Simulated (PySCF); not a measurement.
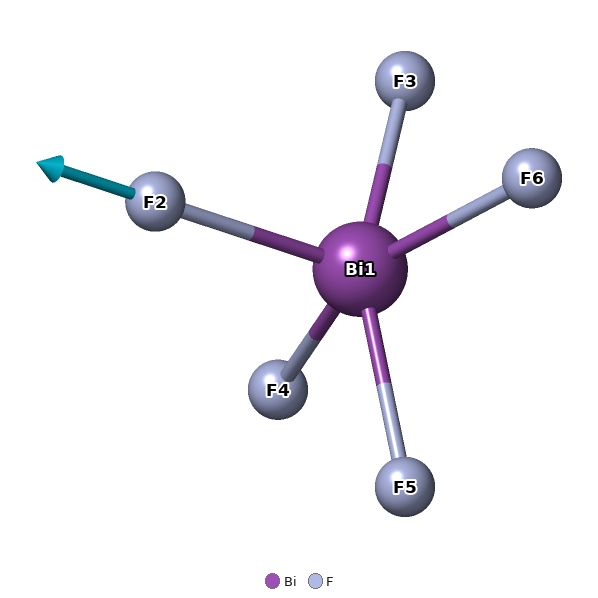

The arrows show one normal mode. Harmonic vibrations computed with RKS-based PBE, Bi def2-SVP with ECP60, F def2-SVP; scalar-relativistic core potentials; density fitting (PySCF 2.14.0) at a stationary point of the same level. It is a saddle point of order 1.

What kind of motion is it?

Mostly Bi–F stretching.

At what wavenumber does it lie?

589 cm⁻¹, symmetry a1 in C4v, infrared intensity 39 km/mol; it is mode 12 of 12 counted from the lowest.

The PySCF run behind this (6 atoms in its input) needed 41 s of wall time on 4 threads (processor not recorded).
